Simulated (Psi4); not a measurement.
# Excited-state calculation of CH5AsSi

CH5AsSi, SMILES C1[SiH2][AsH]1, computed with TDHF/aug-cc-pVDZ, RHF (Psi4 1.11).

The geometry comes from this level: PBE0-D4/def2-TZVP.

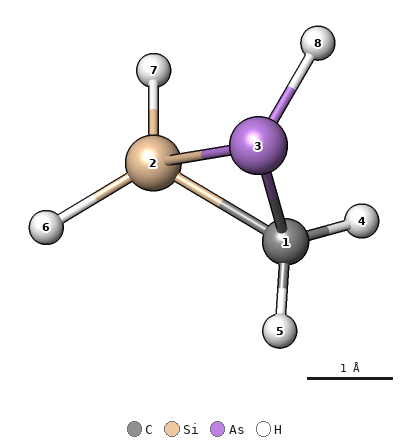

**Figure 1.** The structure (ball-and-stick view, seen at a tilt; atoms are numbered from 1 in the order of the input).

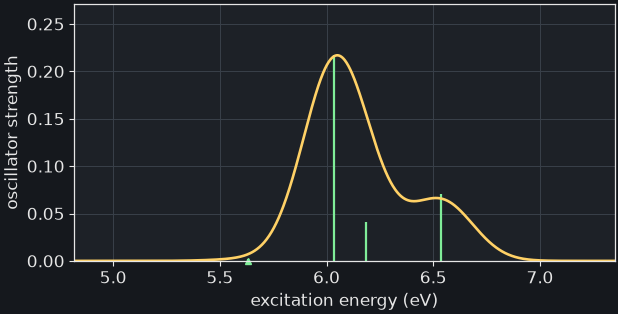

**Figure 2.** Computed excitations as sticks (degenerate states added up, dark ones marked on the axis), with a Gaussian envelope of 0.35 eV full width at half maximum, scaled to the tallest. Of the 4 states the lowest lies at 5.63 eV (f = 0.002); the strongest line is at 6.03 eV, or 206 nm (f = 0.217).

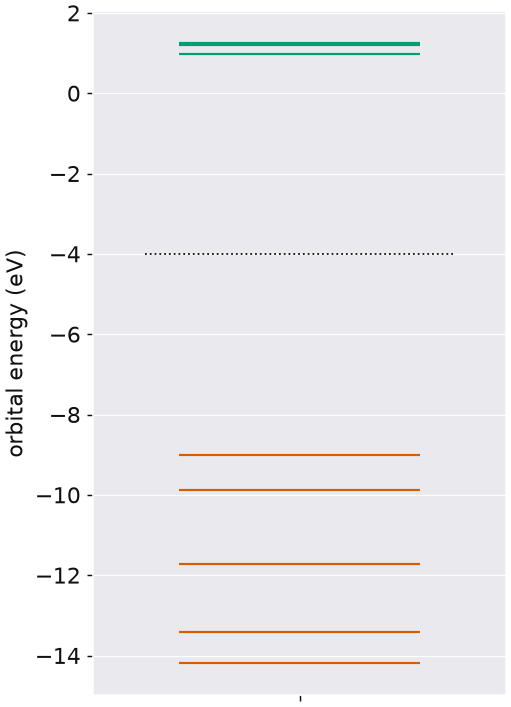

**Figure 3.** Orbital energies near the frontier; the dotted line parts filled from empty levels, and levels within 0.02 eV of each other stand side by side. Highest filled −9.00 eV, lowest empty 0.99 eV, 9.99 eV apart.

The input that produced these results follows, with the program's output.

The input (run.py):
```python
import psi4

psi4.set_memory(1600000000)
psi4.set_num_threads(1)
psi4.core.set_output_file('psi4.out', False)

m = psi4.geometry("""
0 1
C     -1.45565603     0.03382610    -1.08848225
Si     1.33754815     1.25307739     0.59658654
As    -1.01686163    -2.12159552     2.09230477
H     -1.26082527    -0.99021649    -2.85216364
H     -3.19495996     1.11833992    -0.98700395
H      1.09849780     3.73013040     1.87177373
H      3.85655308     0.79803134    -0.52364311
H      0.80955867    -3.92949650     0.78537018
units bohr
symmetry c1
""")

psi4.set_options({
    'basis': 'aug-cc-pVDZ',
    'puream': True,
    'scf_type': 'df',
    'df_basis_scf': 'cc-pvtz-jkfit',
    'save_jk': True,
})

from psi4.driver.procrouting.response.scf_response import tdscf_excitations
result, w = psi4.energy("hf", molecule=m, return_wfn=True)
states = tdscf_excitations(w, states=4, tda=False)
for k, s in enumerate(states, 1):
    print(f"root {k}: {s['EXCITATION ENERGY'] * 27.211386:.4f} eV  f = {s['OSCILLATOR STRENGTH (LEN)']:.4f}  {s['SYMMETRY']}")
print('E =', round(result, 9))
```

Launched with:
```bash
python run.py
```

What the program printed:
```
=> Loading Basis Set <=

    Name: AUG-CC-PVDZ
    Role: ORBITAL
    Keyword: BASIS

         ---------------------------------------------------------
                                   SCF
                              RHF Reference
                        1 Threads,   1525 MiB Core
         ---------------------------------------------------------

  ==> Geometry <==

    Molecular point group: c1
    Full point group: C1

    Geometry (in Bohr), charge = 0, multiplicity = 1:

       Center              X                  Y                   Z               Mass
    ------------   -----------------  -----------------  -----------------  -----------------
         C           -0.997808001422     1.057338567652    -2.411408551694    12.000000000000
         SI           1.795396178578     2.276589857652    -0.726339761694    27.976926534650
         AS          -0.559013601422    -1.098083052348     0.769378468306    74.921594570000
         H           -0.802977241422     0.033295977652    -4.175089941694     1.007825032230
         H           -2.737111931422     2.141852387652    -2.309930251694     1.007825032230
         H            1.556345828578     4.753642867652     0.548847428306     1.007825032230
         H            4.314401108578     1.821543807652    -1.846569411694     1.007825032230
         H            1.267406698578    -2.905984032348    -0.537556121694     1.007825032230

  Running in c1 symmetry.

  Rotational constants: A =      0.41957  B =      0.12487  C =      0.10464 [cm^-1]
  Rotational constants: A =  12578.31936  B =   3743.55721  C =   3137.05317 [MHz]
  Nuclear repulsion =  245.567891947875665

  Charge       = 0
  Multiplicity = 1
  Electrons    = 58
  Nalpha       = 29
  Nbeta        = 29

  ==> Algorithm <==

  SCF Algorithm Type is DF.
  DIIS enabled.
  MOM disabled.
  Fractional occupation disabled.
  Guess Type is SAD.
  Energy threshold   = 1.00e-06
  Density threshold  = 1.00e-06
  Integral threshold = 1.00e-12

  ==> Primary Basis <==

  Basis Set: AUG-CC-PVDZ
    Blend: AUG-CC-PVDZ
    Number of shells: 59
    Number of basis functions: 131
    Number of Cartesian functions: 138
    Spherical Harmonics?: true
    Max angular momentum: 2

   => Loading Basis Set <=

    Name: CC-PVTZ-JKFIT
    Role: JKFIT
    Keyword: DF_BASIS_SCF

  ==> Integral Setup <==

  DFHelper Memory: AOs need 0.077 GiB; user supplied 1.118 GiB.
  SCF_SUBTYPE=INCORE selected. In-core MEM_DF algorithm will be used.
  Using in-core AOs.

  ==> MemDFJK: Density-Fitted J/K Matrices <==

    J tasked:                   Yes
    K tasked:                   Yes
    wK tasked:                   No
    Memory [MiB]:              1144
    Algorithm:                 Core
    Schwarz Cutoff:           1E-12
    Mask sparsity (%):       0.0000
    Fitting Condition:        1E-10

   => Auxiliary Basis Set <=

  Basis Set: CC-PVTZ-JKFIT
    Blend: CC-PVTZ-JKFIT
    Number of shells: 163
    Number of basis functions: 557
    Number of Cartesian functions: 685
    Spherical Harmonics?: true
    Max angular momentum: 4

  Minimum eigenvalue in the overlap matrix is 3.7579231051E-04.
  Reciprocal condition number of the overlap matrix is 3.5561038038E-05.
    Using symmetric orthogonalization.

  ==> Pre-Iterations <==

  SCF Guess: Superposition of Atomic Densities via on-the-fly atomic UHF (no occupation information).

   -------------------------
    Irrep   Nso     Nmo
   -------------------------
     A        131     131
   -------------------------
    Total     131     131
   -------------------------

  ==> Iterations <==

                           Total Energy        Delta E     RMS |[F,P]|

   @DF-RHF iter SAD: -2559.86869034450910   -2.55987e+03   0.00000e+00
   @DF-RHF iter   1: -2563.30318320618289   -3.43449e+00   8.39484e-03 ADIIS/DIIS
   @DF-RHF iter   2: -2563.75226323755987   -4.49080e-01   3.55657e-03 ADIIS/DIIS
   @DF-RHF iter   3: -2563.84839714211967   -9.61339e-02   3.60485e-04 ADIIS/DIIS
   @DF-RHF iter   4: -2563.85077263282074   -2.37549e-03   1.08637e-04 ADIIS/DIIS
   @DF-RHF iter   5: -2563.85109260292847   -3.19970e-04   3.54556e-05 DIIS
   @DF-RHF iter   6: -2563.85113283221608   -4.02293e-05   1.32533e-05 DIIS
   @DF-RHF iter   7: -2563.85113879526489   -5.96305e-06   4.86283e-06 DIIS
   @DF-RHF iter   8: -2563.85113960637727   -8.11112e-07   1.35497e-06 DIIS
   @DF-RHF iter   9: -2563.85113968260157   -7.62243e-08   3.96793e-07 DIIS
  Energy and wave function converged.

  ==> Post-Iterations <==

    Orbital Energies [Eh]
    ---------------------

    Doubly Occupied:

       1A   -432.611368     2A    -68.799224     3A    -56.330468
       4A    -50.176733     5A    -50.176495     6A    -50.176216
       7A    -11.239464     8A     -8.028013     9A     -6.146914
      10A     -5.882734    11A     -5.879774    12A     -5.879474
      13A     -4.253630    14A     -4.252590    15A     -4.252490
      16A     -2.108969    17A     -2.107559    18A     -2.106856
      19A     -2.103201    20A     -2.102660    21A     -0.973801
      22A     -0.764110    23A     -0.680648    24A     -0.594746
      25A     -0.521313    26A     -0.492700    27A     -0.431037
      28A     -0.363090    29A     -0.330878

    Virtual:

      30A      0.036301    31A      0.044035    32A      0.045667
      33A      0.050908    34A      0.068798    35A      0.077135
      36A      0.082565    37A      0.091976    38A      0.101008
      39A      0.110271    40A      0.117840    41A      0.136626
      42A      0.139799    43A      0.151238    44A      0.162936
      45A      0.165233    46A      0.178359    47A      0.179480
      48A      0.198450    49A      0.208268    50A      0.232699
      51A      0.236028    52A      0.240700    53A      0.280757
      54A      0.303920    55A      0.312375    56A      0.349255
      57A      0.363930    58A      0.385831    59A      0.394270
      60A      0.397321    61A      0.404928    62A      0.415377
      63A      0.430920    64A      0.435690    65A      0.442001
      66A      0.456487    67A      0.468800    68A      0.476313
      69A      0.486791    70A      0.502653    71A      0.516925
      72A      0.521694    73A      0.541887    74A      0.553199
      75A      0.580164    76A      0.597125    77A      0.600647
      78A      0.613702    79A      0.625085    80A      0.633594
      81A      0.670289    82A      0.676863    83A      0.678195
      84A      0.723930    85A      0.757665    86A      0.782269
      87A      0.798752    88A      0.824316    89A      0.881428
      90A      0.885529    91A      0.914504    92A      0.950029
      93A      0.953105    94A      0.983007    95A      1.014035
      96A      1.028127    97A      1.038246    98A      1.041503
      99A      1.057796   100A      1.109098   101A      1.163370
     102A      1.177911   103A      1.230752   104A      1.281168
     105A      1.327251   106A      1.388273   107A      1.408873
     108A      1.455235   109A      1.499586   110A      1.734648
     111A      1.771976   112A      1.832265   113A      1.877374
     114A      1.901916   115A      1.935172   116A      1.954635
     117A      1.977178   118A      1.990690   119A      2.063025
     120A      2.123293   121A      2.149077   122A      2.195933
     123A      2.213048   124A      2.249077   125A      2.277198
     126A      2.307096   127A      2.341347   128A      2.418407
     129A      2.568076   130A      2.875686   131A      2.956577

    Final Occupation by Irrep:
              A
    DOCC [    29 ]
    NA   [    29 ]
    NB   [    29 ]

  @DF-RHF Final Energy: -2563.85113968260157

   => Energetics <=

    Nuclear Repulsion Energy =            245.5678919478756654
    One-Electron Energy =               -4059.3040022392519859
    Two-Electron Energy =                1249.8849706087751201
    Total Energy =                      -2563.8511396826015698

Computation Completed

Properties will be evaluated at   0.000000,   0.000000,   0.000000 [a0]

Properties computed using the SCF density matrix

 Multipole Moments:

 ------------------------------------------------------------------------------------
     Multipole            Electronic (a.u.)      Nuclear  (a.u.)        Total (a.u.)
 ------------------------------------------------------------------------------------

 L = 1.  Multiply by 2.5417464519 to convert [e a0] to [Debye]
 Dipole X            :         -4.1064683            4.2993141            0.1928458
 Dipole Y            :         -7.5248935            7.8238997            0.2990062
 Dipole Z            :          7.1982463           -7.5680168           -0.3697705
 Magnitude           :                                                    0.5131514

 ------------------------------------------------------------------------------------

	total time  =          3 seconds =       0.05 minutes

******************************************************************************************
**********                               WARNING                                **********
**********       The names of excited state variables changed between 1.5       **********
**********     and 1.6. For a quick solution, remove the symmetry specifier     **********
**********   from the variable name. For full details, see 'Notes on Psivars'   **********
**********                        in the documentation.                         **********
******************************************************************************************

         ---------------------------------------------------------
                         TDSCF excitation energies
         ---------------------------------------------------------

  ==> Options <==

     Residual threshold  : 1.0000e-04
     Initial guess       : denominators
     Reference           : RHF
     Solver type         : RPA (Hamiltonian)

  ==> Requested Excitations <==

      4 singlet states with A symmetry

  ==> Seeking the lowest 4 singlet states with A symmetry

                        Generalized Hamiltonian Solver

  ==> Options <==

    Max number of iterations        = 60
    Eigenvector tolerance           = 1.0000e-04
    Max number of expansion vectors = 800

  => Iterations <=
                              Max[D[value]]     Max[|R|]   # vectors
  HamiltonianSolver iter   1:   2.70098e-01  1.59860e-01     16
  HamiltonianSolver iter   2:   2.74003e-02  7.33172e-02     24
  HamiltonianSolver iter   3:   4.71816e-03  5.03138e-02     32
  HamiltonianSolver iter   4:   4.44188e-03  6.15950e-02     40
  HamiltonianSolver iter   5:   6.50112e-03  6.88176e-02     48
  HamiltonianSolver iter   6:   3.33538e-03  4.68889e-02     56
  HamiltonianSolver iter   7:   8.89009e-04  2.36504e-02     64
  HamiltonianSolver iter   8:   1.96819e-04  1.48595e-02     72
  HamiltonianSolver iter   9:   6.99893e-05  9.48389e-03     78
  HamiltonianSolver iter  10:   1.21477e-05  3.85727e-03     84
  HamiltonianSolver iter  11:   1.07865e-06  1.23514e-03     86
  HamiltonianSolver iter  12:   8.55275e-08  3.50817e-04     88
  HamiltonianSolver iter  13:   7.98050e-09  9.91828e-05     90      Converged

******************************************************************************************
**********                               WARNING                                **********
**********  Length-gauge rotatory strengths are **NOT** gauge-origin invariant  **********
******************************************************************************************

                                    Excitation Energy         Total Energy        Oscillator Strength             Rotatory Strength
     #   Sym: GS->ES (Trans)        au              eV              au          au (length)    au (velocity)    au (length)    au (velocity)
    ---- -------------------- --------------- --------------- --------------- --------------- --------------- --------------- ---------------
     1        A->A (1 A)       0.20693         5.63072        -2563.64421      0.0021          0.0022         -0.0030         -0.0027
     2        A->A (1 A)       0.22170         6.03273        -2563.62944      0.2169          0.2156          0.1139          0.1148
     3        A->A (1 A)       0.22730         6.18514        -2563.62384      0.0413          0.0423         -0.0250         -0.0253
     4        A->A (1 A)       0.24025         6.53764        -2563.61089      0.0705          0.0709         -0.0056         -0.0089

Contributing excitations and de-excitations
Only contributions with abs(coeff) > 1.00e-01 will be printed:

Excited State    1 (1 A):   0.20693 au   220.19 nm f = 0.0021
  Sums of squares: Xssq =  1.001981e+00; Yssq =  1.980626e-03; Xssq - Yssq =  1.000000e+00
     29a  ->  30a    -0.376261 (14.157%)
     29a  ->  31a    -0.297905 ( 8.875%)
     29a  ->  32a    -0.369322 (13.640%)
     29a  ->  34a     0.274404 ( 7.530%)
     29a  ->  35a    -0.354793 (12.588%)
     29a  ->  37a     0.305764 ( 9.349%)
     29a  ->  38a     0.118425 ( 1.402%)
     29a  ->  39a     0.242242 ( 5.868%)
     29a  ->  42a     0.166975 ( 2.788%)
     29a  ->  43a     0.218419 ( 4.771%)
     29a  ->  44a     0.292631 ( 8.563%)
     29a  ->  45a    -0.171567 ( 2.944%)
     29a  ->  48a    -0.161661 ( 2.613%)

Excited State    2 (1 A):   0.22170 au   205.52 nm f = 0.2169
  Sums of squares: Xssq =  1.005129e+00; Yssq =  5.129055e-03; Xssq - Yssq =  1.000000e+00
     28a  ->  30a    -0.170201 ( 2.897%)
     28a  ->  31a    -0.238700 ( 5.698%)
     28a  ->  32a    -0.113647 ( 1.292%)
     28a  ->  37a     0.102903 ( 1.059%)
     28a  ->  39a     0.113826 ( 1.296%)
     28a  ->  41a     0.101889 ( 1.038%)
     28a  ->  42a     0.138707 ( 1.924%)
     28a  ->  43a     0.120423 ( 1.450%)
     28a  ->  44a     0.129605 ( 1.680%)
     29a  ->  30a    -0.218696 ( 4.783%)
     29a  ->  31a    -0.211314 ( 4.465%)
     29a  ->  32a     0.464027 (21.532%)
     29a  ->  34a     0.360824 (13.019%)
     29a  ->  37a    -0.248969 ( 6.199%)
     29a  ->  38a    -0.119981 ( 1.440%)
     29a  ->  39a     0.192602 ( 3.710%)
     29a  ->  41a     0.367686 (13.519%)

Excited State    3 (1 A):   0.22730 au   200.45 nm f = 0.0413
  Sums of squares: Xssq =  1.001457e+00; Yssq =  1.456762e-03; Xssq - Yssq =  1.000000e+00
     29a  ->  30a     0.305727 ( 9.347%)
     29a  ->  31a    -0.732246 (53.618%)
     29a  ->  32a     0.221017 ( 4.885%)
     29a  ->  34a    -0.287167 ( 8.246%)
     29a  ->  37a     0.125110 ( 1.565%)
     29a  ->  41a     0.119039 ( 1.417%)
     29a  ->  42a     0.102369 ( 1.048%)
     29a  ->  43a     0.235752 ( 5.558%)
     29a  ->  44a    -0.144921 ( 2.100%)
     29a  ->  45a     0.179865 ( 3.235%)
     29a  ->  47a     0.142052 ( 2.018%)
     29a  ->  49a     0.100547 ( 1.011%)

Excited State    4 (1 A):   0.24025 au   189.65 nm f = 0.0705
  Sums of squares: Xssq =  1.002816e+00; Yssq =  2.815516e-03; Xssq - Yssq =  1.000000e+00
     28a  ->  30a     0.372337 (13.864%)
     28a  ->  31a     0.387131 (14.987%)
     28a  ->  32a    -0.178864 ( 3.199%)
     28a  ->  34a    -0.440090 (19.368%)
     28a  ->  37a     0.108179 ( 1.170%)
     28a  ->  39a    -0.317707 (10.094%)
     28a  ->  40a    -0.117699 ( 1.385%)
     28a  ->  41a    -0.395870 (15.671%)
     29a  ->  30a    -0.194178 ( 3.771%)
     29a  ->  32a     0.165757 ( 2.748%)
     29a  ->  34a     0.117869 ( 1.389%)

******************************************************************************************
**********                               WARNING                                **********
**********       The names of excited state variables changed between 1.5       **********
**********     and 1.6. For a quick solution, remove the symmetry specifier     **********
**********   from the variable name. For full details, see 'Notes on Psivars'   **********
**********                        in the documentation.                         **********
******************************************************************************************
```

Standard output:
```
root 1: 5.6307 eV  f = 0.0021  A
root 2: 6.0327 eV  f = 0.2169  A
root 3: 6.1851 eV  f = 0.0413  A
root 4: 6.5376 eV  f = 0.0705  A
E = -2563.851139683
```

Summary:

| quantity | value |
| --- | --- |
| outcome | converged |
| total energy | −2563.851140 hartree |
| basis functions | 131 |
| HOMO | −9.00 eV |
| LUMO | 0.99 eV |
| dipole moment | 1.30 D |
| lowest excitation | 5.63 eV |
| hardware | 1 thread of Intel Xeon @ 2.60GHz (Ice Lake), 24 GiB of memory available, shared host |
| wall time | 9.6 s |
| peak memory | 0.37 GiB |
